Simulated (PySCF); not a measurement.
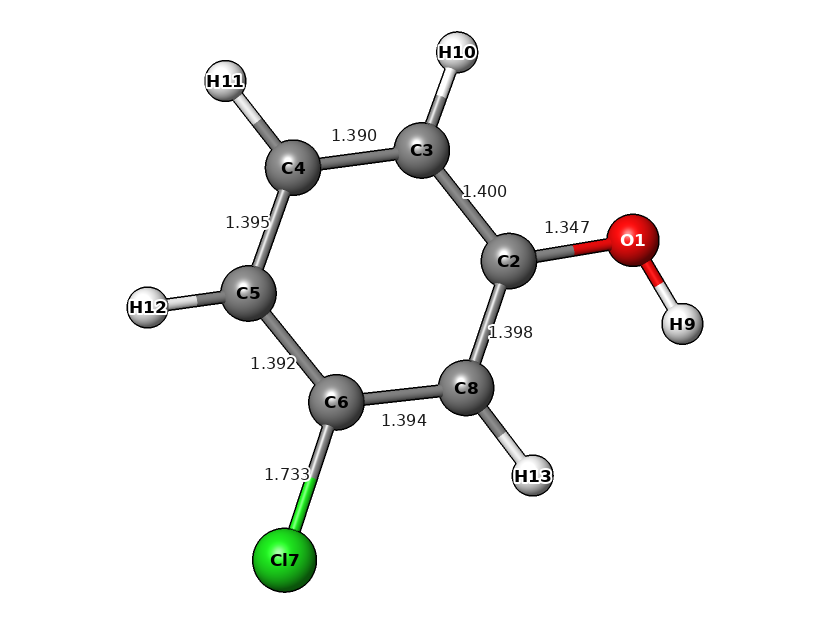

Bond lengths are marked in Å; every bond is drawn as one stick. The computed structure is the end point of a PBE0-D3(BJ)/def2-SVP optimisation. No frequency run is at hand to confirm it as a minimum.

Assign a bond order to each marked bond.

O1–C2 single; C2–C3 aromatic; C2–C8 aromatic; C3–C4 aromatic; C4–C5 aromatic; C5–C6 aromatic; C6–Cl7 single; C6–C8 aromatic.

Write the SMILES.

Oc1cccc(Cl)c1

Time and hardware: the PBE0-D3(BJ)/def2-SVP geometry optimisation behind this (13 atoms in its input) took 50 s on one thread (processor not recorded).
